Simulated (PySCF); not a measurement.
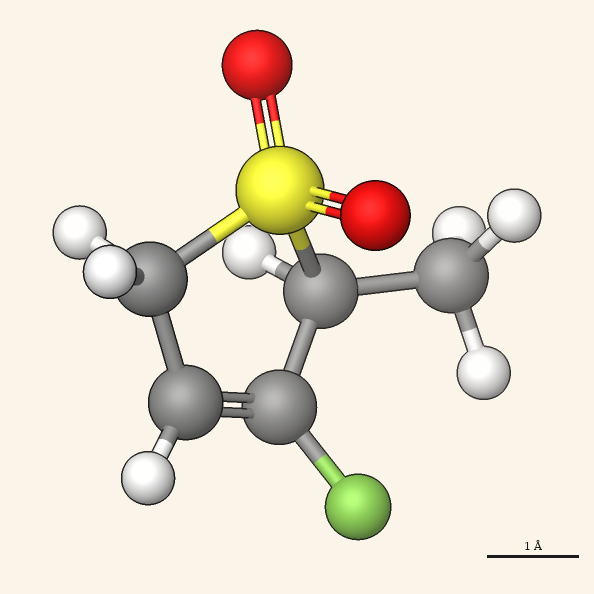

Rendered structure (ball-and-stick style). Colours: carbon grey, fluorine green, sulfur yellow, oxygen red, hydrogen white.

Geometry: a frame of a GFN2-xTB molecular-dynamics simulation, not a minimum.

Question: Count the atoms of each element.

Answer: C₅H₇FO₂S, 16 atoms: 5 carbon, 7 hydrogen, 1 fluorine, 2 oxygen and 1 sulfur.

Question: How many bonds of each kind are drawn?

Answer: 7 C–H, 4 C–C, 2 C–S, 2 O–S, 1 C–F.

Cost: the PBE0/pcSseg-1 NMR shielding run behind this (16 atoms in its input) needed 83 s (wall time) on one thread (processor not recorded).
